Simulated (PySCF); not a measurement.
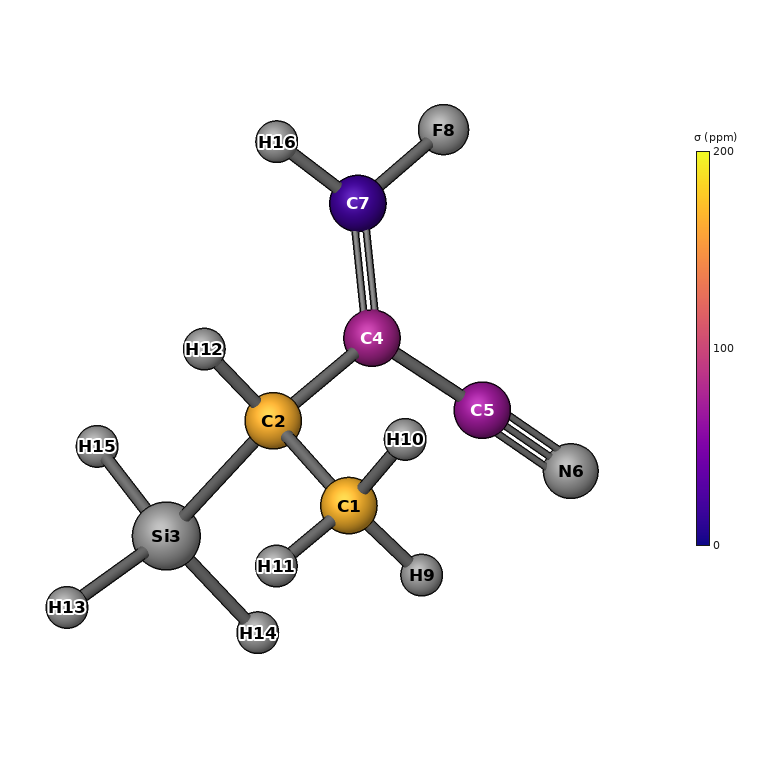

Atoms are coloured by their isotropic NMR shieldings (C only, the others grey). The computed structure is the end point of a GFN2-xTB optimisation. No frequency run is at hand to confirm it as a minimum. Properties computed with GIAO PBE0/pcSseg-1 NMR shielding, non-relativistic, gas phase (PySCF 2.14.0).

List the isotropic NMR shieldings of the C atoms.

```json
{"atom": "C1", "σ (ppm)": "168.2"}
{"atom": "C2", "σ (ppm)": "166.0"}
{"atom": "C4", "σ (ppm)": "78.0"}
{"atom": "C5", "σ (ppm)": "69.3"}
{"atom": "C7", "σ (ppm)": "19.7"}
```

The geometry is semi-empirical. Around Si such bond lengths and angles can be off by a tenth of an ångström or more and by several degrees, and values that hang on the shape move with them.

The PBE0/pcSseg-1 NMR shielding run behind this (16 atoms in its input) took 30 s on one thread of Arm Neoverse V1, with a peak memory of 0.88 GiB. The host was shared, so the time is rough.
